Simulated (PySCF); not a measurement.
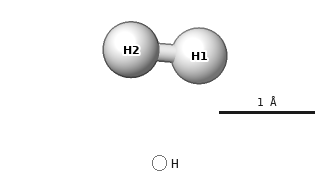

Figure 1. The input geometry (ball-and-stick view, seen at a tilt; atoms are numbered from 1 in the order of the input). Bond lengths as drawn: H–H 0.75 Å.

Geometry relaxation of H2

System: H2.
Method: RKS PBE0-D4/def2-TZVP, density fitting (PySCF 2.14.0).

**Input file**
```python
import json, numpy as np
from pyscf import gto, scf, dft, mp, cc
EV, BOHR = 27.211386245988, 0.529177210903
mol = gto.M(atom="""
H -0.034435 -2.278609 -0.551404
H 0.679531 -2.102595 -0.424506
""", basis="def2-tzvp", charge=0, spin=0, max_memory=7225, verbose=0)
def mean_field(mol, dm=None):
    mf = dft.RKS(mol, xc="pbe0").density_fit()
    mf.conv_tol = 1e-9; mf.grids.level = 4
    mf.kernel(dm0=dm)
    if not mf.converged: mf = mf.newton().run(mf.mo_coeff, mf.mo_occ)
    assert mf.converged
    return mf
def d4(mol):
    from pyscf.dispersion.dftd4 import DFTD4Dispersion
    real = gto.M(atom=[(mol.atom_pure_symbol(i), mol.atom_coord(i)) for i in range(2)], unit='B', charge=mol.charge, spin=None, basis='def2-svp', verbose=0)
    r = DFTD4Dispersion(real, xc="pbe0", atm=True).get_dispersion(grad=True); return r["energy"], r["gradient"]
def energy_and_gradient(mol, dm=None):
    mf = mean_field(mol, dm); e, g = d4(mol)
    return mf, (mf.e_tot + e) * EV, (mf.nuc_grad_method().kernel()[:2] + g) * EV / BOHR
out = {}
# rational-function steps on a BFGS-updated Hessian; the first Hessian (eV/A^2) comes from GFN2-xTB
H = np.load("h0.npy"); x = mol.atom_coords(unit="A").ravel(); dm = old = None; trust = 0.2; steps = []
for it in range(90):
    mol.set_geom_(x.reshape(-1, 3), unit="A"); mf, e, g = energy_and_gradient(mol, dm); g = g.ravel(); dm = mf.make_rdm1()
    print(f"relax step {it + 1}: E = {e:.6f} eV, largest force component {abs(g).max():.4f} eV/A", flush=True); steps.append([e, x.reshape(-1, 3).tolist(), (-g).reshape(-1, 3).tolist()])
    if abs(g).max() < 0.008: out['converged'] = True; break
    if old is not None:
        s, z = x - old[0], g - old[1]
        if s @ z > 1e-8: H = H + np.outer(z, z) / (s @ z) - np.outer(H @ s, H @ s) / (s @ H @ s)
        trust = max(0.03, trust / 2) if e > old[2] + 1e-4 else min(0.35, trust * 1.3)
    w, V = np.linalg.eigh(H); w = np.maximum(abs(w), 0.08); f = V.T @ g; M = np.diag(np.append(w, 0.0)); M[-1, :-1] = M[:-1, -1] = f
    dx = V @ (-f / (w - np.linalg.eigvalsh(M)[0])); big = np.linalg.norm(dx.reshape(-1, 3), axis=1).max(); dx *= min(1, trust / big)
    old = (x, g, e); x = x + dx
out.update(energy=e, forces=steps[-1][2], positions=steps[-1][1], steps=steps)
out['s2'] = mf.spin_square()[0]; out['nelec'] = mol.nelec
print(f"Total energy {out['energy']:.6f} eV, <S^2> {out['s2']:.4f}")
json.dump(out, open("out.json", "w"), default=float)
```

Run on 4 threads of AMD EPYC, 180 GiB of memory available, shared host.

Run as:
```bash
OMP_NUM_THREADS=4 python run.py
```

**Output**
```
relax step 1: E = -31.790799 eV, largest force component 0.0061 eV/A
Total energy -31.790799 eV, <S^2> 0.0000
```

**Results in brief**

```tsv
quantity	value
outcome	converged
total energy	−31.7908 eV
largest force (length of the vector)	0.006 eV/Å
wall time	2.2 s (CPU time 2.9 s)
peak memory	0.16 GiB
```
